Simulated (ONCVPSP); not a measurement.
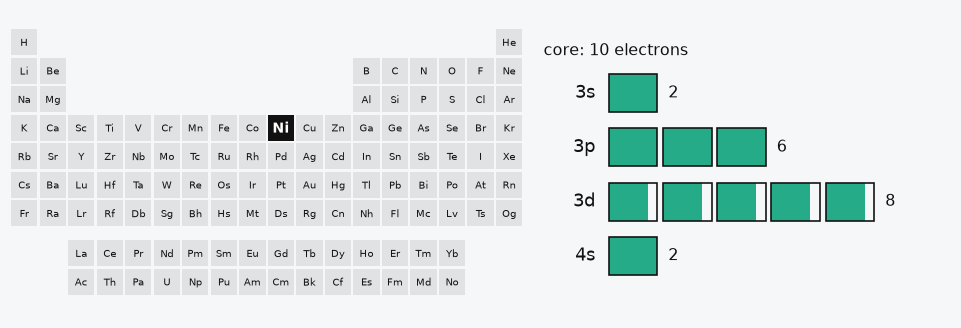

Figure 1. Left, the place of nickel in the periodic table; right, the valence shells of the reference configuration: a box for each of the 2l + 1 orbitals, shaded by the share of the shell that is filled, with the electron count at the right. The shells are those of the unaltered input.

# Pseudopotential generation for Ni

- system: nickel (Ni, Z = 28), core [Ne], reference valence 3s2 3p6 3d8 4s2, valence charge 18. (This line and the method describe the unaltered input from which the odd one was made.)
- method: ONCV potential, PBE, scalar-relativistic, made with ONCVPSP 4.0.1

The input:
```
# ATOM AND REFERENCE CONFIGURATION
# atsym  z   nc   nv     iexc    psfile
  Ni 28.00    3    4        4      upf
#
#   n    l    f
    1    0    2.00
    2    0    2.00
    2    1    6.00
    3    0    2.00
    3    1    6.00
    3    2    8.00
    4    0    2.00
#
# PSEUDOPOTENTIAL AND OPTIMIZATION
# lmax
    2
#
#   l,   rc,      ep,       ncon, nbas, qcut
    0    1.40    0.00    3    8   10.30
    1    0.75    0.00    4    7   11.60
    2    0.75    0.00    1    7   10.80
#
# LOCAL POTENTIAL
# lloc, lpopt,  rc(5),   dvloc0
    2    5    0.75    0.00
#
# VANDERBILT-KLEINMAN-BYLANDER PROJECTORs
# l, nproj, debl
    0    2    1.30
    1    2    3.70
    2    0    3.40
#
# MODEL CORE CHARGE
# icmod, fcfact, rcfact
    0    0.00    0.00
#
# LOG DERIVATIVE ANALYSIS
# epsh1, epsh2, depsh
   -6.00    5.00    0.04
#
# OUTPUT GRID
# rlmax, drl
    6.00    0.01
#
# TEST CONFIGURATIONS
# ncnf
    4
# nvcnf
#   n    l    f
    4
    3    0    2.00
    3    1    6.00
    3    2    8.00
    4    0    1.00
#
    4
    3    0    2.00
    3    1    6.00
    3    2    8.00
    4    0    0.00
#
    4
    3    0    2.00
    3    1    6.00
    3    2    7.00
    4    0    0.00
#
    4
    3    0    2.00
    3    1    6.00
    3    2    9.00
    4    0    1.00
#
```

Hardware: 1 CPU thread, shared host.

Launched with:
```bash
oncvpsp.x < Ni.dat > Ni.out
```

Log (extracts):
```
ONCVPSP  (Optimized Norm-Conservinng Vanderbilt PSeudopotential)
scalar-relativistic version 4.0.1

ONCVPSP  (Optimized Norm-Conservinng Vanderbilt PSeudopotential)
scalar-relativistic version 4.0.1 03/01/2019

While it is not required under the terms of the GNU GPL, it is
suggested that you cite D. R. Hamann, Phys. Rev. B 88, 085117 (2013)
in any publication utilizing these pseudopotentials.

test_data: must have 3 <= ncon <= 5, l=   2
test_data: must have ncon+2 <= nbas <= ncon+5, l=   2
ERROR: test_data found   2 ERROR; stopping
```

What the run reported:

- outcome: refused by the program

Diagnosis:

The input is odd on purpose: ncon of l = 2 set to 1. The generator stopped with the message “test_data: must have 3 <= ncon <= 5, l= 2”.

Run time: the ONCVPSP run behind this lasted 0.01 s of wall time on one thread (processor not recorded).
